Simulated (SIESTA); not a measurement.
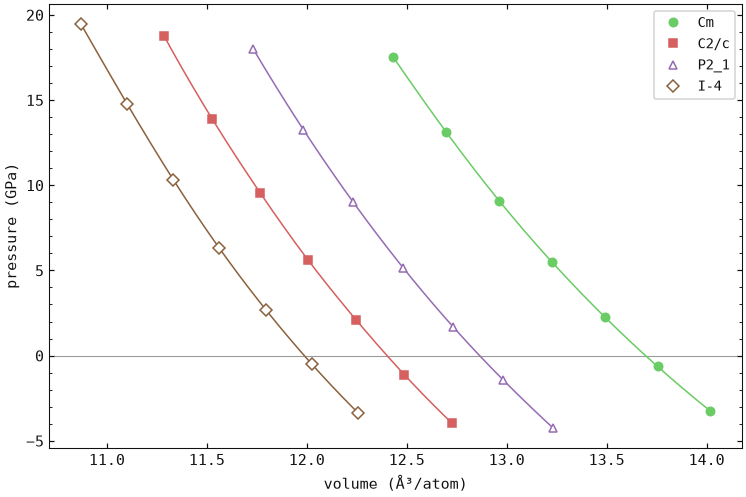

The picture above shows the pressure against volume, with one curve for each structure, for NaLaMnMoO₆.

How it was computed, with SIESTA 5.4.2: DFT in numerical atomic orbitals with pseudopotentials, collinear spins; energies at scaled volumes of the given cell, shape and fractions fixed, counted from the fit's minimum, third-order Birch-Murnaghan fit. Level: PBE, collinear spin.

occupations Fermi–Dirac; smearing width 0.05 eV; potentials PseudoDojo 0.4 standard, converted to PSML, two zetas on semicore shells.

Settings that differ: Cm: k mesh 6×6×6; C2/c: k mesh 5×5×4; P2_1: k mesh 5×5×4; I-4: k mesh 7×7×7.

Question: Order the curves by fitted equilibrium volume, smallest first.

Answer: I-4 11.987, C2/c 12.400, P2_1 12.864, Cm 13.694 Å³/atom.

Question: For Cm: how does the pressure vary with volume?

Answer: It falls from 17.52 GPa at volume 12.43 Å³/atom to −3.26 GPa at 14.02 Å³/atom, and changes sign near 13.70 Å³/atom.

Caveats: mulliken charges of long orbitals; short basis over semicore shells; shape and atomic fractions are frozen while scaling, which makes layered, chain and framework solids too stiff.

Run times: 4 timed runs behind this (PBE equation of state; inputs of 10 to 20 atoms) needed 14 to 40 min of wall time each, on 4 threads of various Arm Neoverse processors. The hosts were shared, so the times are rough.
